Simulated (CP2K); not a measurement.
# C2H3F2 (SMILES [CH2]C(F)F) at AM1

What is the vertical doublet–quartet gap of C2H3F2 at AM1? 

The results are computed with CP2K 2026.2.

5 further runs of the same task are left out: 2 that didn't finish, 3 set aside as unsound or not needed. Runs told in other sessions of the task aren't counted.

**1. The system as given**

The species is C2H3F2 (7 atoms), meant as a doublet with charge 0. SMILES: `[CH2]C(F)F`. The shape is that of a PBE0-D4/def2-TZVP optimisation. This is one conformer, not always the lowest.

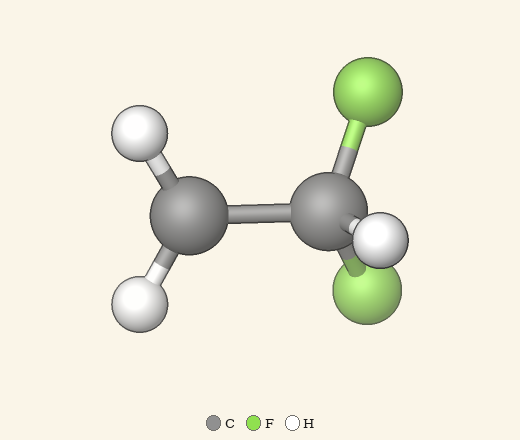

The structure, seen from a chosen angle (carbon grey, fluorine green, hydrogen white).

**2. The energy at AM1**

Contents of molecule.inp:

```
&GLOBAL
    PROJECT_NAME molecule
    RUN_TYPE ENERGY
    PRINT_LEVEL MEDIUM
&END
&FORCE_EVAL
    METHOD QS
    &DFT
        MULTIPLICITY 2
        UKS T
        ! Quickstep
        &QS
            METHOD AM1
            EPS_DEFAULT 1.0E-10
            &SE
                &COULOMB
                    CUTOFF [angstrom] 50
                    RC_RANGE [angstrom] 0
                &END
                &EXCHANGE
                    CUTOFF [angstrom] 50
                    RC_RANGE [angstrom] 0
                &END
            &END
        &END
        ! cluster boundary conditions
        &POISSON
            PERIODIC NONE
            POISSON_SOLVER ANALYTIC
        &END
        &SCF
            SCF_GUESS ATOMIC
            EPS_SCF 1.0E-07
            MAX_SCF 150
            ADDED_MOS 2
            &DIAGONALIZATION
                ALGORITHM STANDARD
            &END
            &MIXING
                METHOD DIRECT_P_MIXING
                ALPHA 0.4
            &END
        &END
        &PRINT
            &MOMENTS
                PERIODIC F
                REFERENCE COM
                MAX_MOMENT 1
            &END
            &MO ON
                ENERGIES T
                OCCUPATION_NUMBERS T
                NDIGITS 6
                &EACH
                    QS_SCF 0
                &END
                ADD_LAST NUMERIC
            &END
            &HIRSHFELD OFF
            &END
        &END
    &END
    &SUBSYS
        &CELL
            ABC 14.4 14.9 14.2
            PERIODIC NONE
        &END
        &COORD
            C     -0.468000     0.743100    -0.025100
            C      0.348800    -0.483100    -0.009500
            F      0.499900    -0.944400     1.262800
            F     -0.245800    -1.466400    -0.738900
            H     -1.057400     0.978000    -0.899700
            H     -0.376000     1.451700     0.785400
            H      1.359700    -0.346900    -0.420900
        &END
        &TOPOLOGY
            &CENTER_COORDINATES
            &END
        &END
    &END
&END
```

Launch:

```console
$ OMP_NUM_THREADS=1 cp2k.psmp -i molecule.inp > molecule.out 2>&1
```

The program printed:

```text
CP2K| version string:                                       CP2K version 2026.2
[...]
 GLOBAL| Method name                                                        CP2K
[...]
 GLOBAL| Run type                                                         ENERGY
[...]
                             - Atoms:                                          7
[...]
                             - Spherical basis functions:                     19
[...]
 Number of electrons:                                                         13
[...]
     1 P_Mix/Diag. 0.40E+00    0.0     0.33249657       -41.3957884991 -4.14E+01
[...]
    23 DIIS/Diag.  0.58E-07    0.0     0.00000005       -46.5628504067 -8.53E-14
  *** SCF run converged in    23 steps ***
  Core-core repulsion energy [eV]:                           1668.34299514337158
  Core Hamiltonian energy [eV]:                             -2088.73657620667609
  Two-electron integral energy [eV]:                        -1693.29202961680926
  Electronic energy [eV]:                                   -2935.38259101508083
  Total energy [eV]:                                        -1267.03959587170925
  Atomic reference energy [eV]:                              1263.63938224125650
  Heat of formation [kcal/mol]:                               -78.41079527620620
[...]
 SE_DIPOLE| Moment [Debye]         -0.59103729      -1.82901166       0.70232219
 SE_DIPOLE| Derivative [a.u.]       0.00000000       0.00000000       0.00000000
 ENERGY| Total FORCE_EVAL ( QS ) energy [hartree]            -46.562850406684831
[...]
```

It took 0.28 s on 1 thread of Arm Neoverse V1, shared host.

**3. The quartet, same level**

Contents of job.inp:

```
&GLOBAL
   PROJECT_NAME job
   RUN_TYPE ENERGY
   PRINT_LEVEL MEDIUM
&END GLOBAL

&FORCE_EVAL
   METHOD QUICKSTEP
   &DFT
      MULTIPLICITY 4
      LSD T
      &QS
         METHOD AM1
         EPS_DEFAULT 1.0E-10
         &SE
            &COULOMB
               CUTOFF [angstrom] 50
               RC_RANGE [angstrom] 0
            &END COULOMB
            &EXCHANGE
               CUTOFF [angstrom] 50
               RC_RANGE [angstrom] 0
            &END EXCHANGE
         &END SE
      &END QS
      ! cluster boundary conditions
      &POISSON
         PERIODIC NONE
         POISSON_SOLVER ANALYTIC
      &END POISSON
      &SCF
         SCF_GUESS ATOMIC
         EPS_SCF 1.0E-07
         MAX_SCF 40
         &OT
            MINIMIZER CG
            PRECONDITIONER FULL_SINGLE_INVERSE
         &END OT
         &OUTER_SCF
            EPS_SCF 1.0E-07
            MAX_SCF 10
         &END OUTER_SCF
      &END SCF
      &PRINT
         &MOMENTS
            PERIODIC F
            REFERENCE COM
            MAX_MOMENT 1
         &END MOMENTS
         &MO_CUBES
            NLUMO 3
            NHOMO -1
            WRITE_CUBE F
         &END MO_CUBES
         &HIRSHFELD OFF
         &END HIRSHFELD
      &END PRINT
   &END DFT
   ! atoms, cell and kinds
   &SUBSYS
      ! box in angstrom
      &CELL
         ABC 14.4 14.9 14.2
         PERIODIC NONE
      &END CELL
      &COORD
         C     -0.468000     0.743100    -0.025100
         C      0.348800    -0.483100    -0.009500
         F      0.499900    -0.944400     1.262800
         F     -0.245800    -1.466400    -0.738900
         H     -1.057400     0.978000    -0.899700
         H     -0.376000     1.451700     0.785400
         H      1.359700    -0.346900    -0.420900
      &END COORD
      &TOPOLOGY
         &CENTER_COORDINATES
         &END CENTER_COORDINATES
      &END TOPOLOGY
   &END SUBSYS
&END FORCE_EVAL
```

Launch:

```console
$ OMP_NUM_THREADS=1 cp2k.psmp job.inp > job.out
```

The program printed:

```text
CP2K| version string:                                       CP2K version 2026.2
[...]
 GLOBAL| Method name                                                        CP2K
[...]
 GLOBAL| Run type                                                         ENERGY
[...]
                             - Atoms:                                          7
[...]
                             - Spherical basis functions:                     19
[...]
 Number of electrons:                                                         14
[...]
     1 OT CG       0.80E-01    0.0     0.22515981       -41.8387862009 -4.18E+01
[...]
    35 OT CG       0.38E+00    0.0     0.00000008       -46.3525032143 -1.61E-12
  *** SCF run converged in    35 steps ***
  Core-core repulsion energy [eV]:                           1668.34299514337158
  Core Hamiltonian energy [eV]:                             -2060.66890401774890
  Two-electron integral energy [eV]:                        -1737.97969760695105
  Electronic energy [eV]:                                   -2929.65875282122443
  Total energy [eV]:                                        -1261.31575767785284
  Atomic reference energy [eV]:                              1263.63938224125650
  Heat of formation [kcal/mol]:                                53.58405963319777
[...]
 SE_DIPOLE| Moment [Debye]         -0.16170211      -0.81105928       1.66984106
 SE_DIPOLE| Derivative [a.u.]       0.00000000       0.00000000       0.00000000
 *** WARNING in qs_scf_post_se.F:140 :: Printing of MO cube files not ***
 *** implemented for Semi-Empirical method.                           ***
 ENERGY| Total FORCE_EVAL ( QS ) energy [hartree]            -46.352503214346896
[...]
```

Run time: 1.7 s. Hardware: 1 thread of Arm Neoverse V1, shared host.

**4. Summary of results**

At AM1:

| quantity | value |
| --- | --- |
| doublet: total energy | -46.56285 Eh |
| doublet: dipole moment | 2.05 D |
| doublet: HOMO energy (highest over α and β) | -10.51 eV |
| doublet: LUMO energy (lowest over α and β) | 0.26 eV |
| doublet: heat of formation | -78.4 kcal/mol |
| quartet: total energy | -46.35250 Eh |
| quartet: dipole moment | 1.86 D |
| quartet: heat of formation | 53.6 kcal/mol |
| vertical energy of the quartet above the doublet | 5.724 eV |

In words: At this shape the quartet lies 5.72 eV (132 kcal/mol) above the doublet.
